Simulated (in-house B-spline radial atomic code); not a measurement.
# Rn⁶⁺: many-body perturbation calculation

- system: Rn⁶⁺, core [Xe] 4f14 5d10.
- method: configuration interaction of two valence electrons with many-body perturbation theory for the core (screened one- and two-electron correlation potentials), Breit and QED, no-pair Dirac, B-spline basis (in-house B-spline radial atomic code)

**Input file**
```
basis_form = 3
Z = 86
core_configuration = [Xe] 4f14 5d10
rms_radius = 5.6915
mass_number = 222
speed_of_light = 137.035999084
box_radius = 11.25
lmax = 6
intervals = 61
virtual_cutoff = 14792.0
```

Hardware: 1 CPU thread, shared host.

The run was one of a batch that the task file lists, launched with:
```bash
python <driver script> task.json out
```

The program writes its results to a structured record and prints no log; tables and figures of this report are taken from that record.

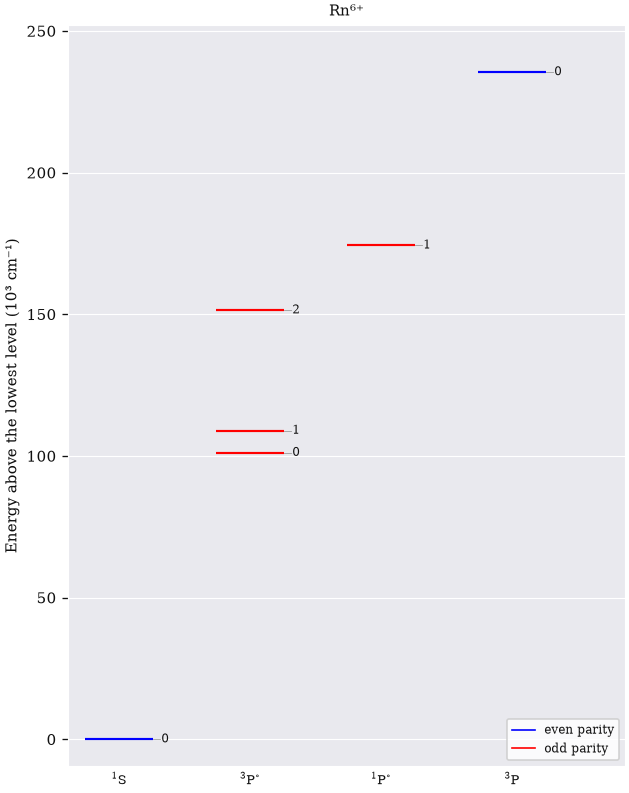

Levels of Rn⁶⁺, two electrons outside the core [Xe] 4f¹⁴ 5d¹⁰. CI+MBPT: configuration interaction in the frozen-core Dirac–Hartree–Fock potential with screened core-valence correlation, Breit and QED terms; computed with a B-spline radial code. The lowest level is 6s² ¹S₀. The first excited level, 6s 6p ³P°₀, lies at 101,000 cm⁻¹. It is also the lowest level of opposite parity. The ionisation energy is 90.68 eV, against 88.60 eV from CI without core-valence correlation and a tabulated theoretical value of 88.00 eV.

```tsv
Level	E (cm⁻¹)
6s² ¹S₀	0
6s 6p ³P°₀	101,100
6s 6p ³P°₁	108,900
6s 6p ³P°₂	151,400
6s 6p ¹P°₁	174,300
6p² ³P₀	235,500
```

**Summary**

- outcome: converged
- wall time: 2.9 min
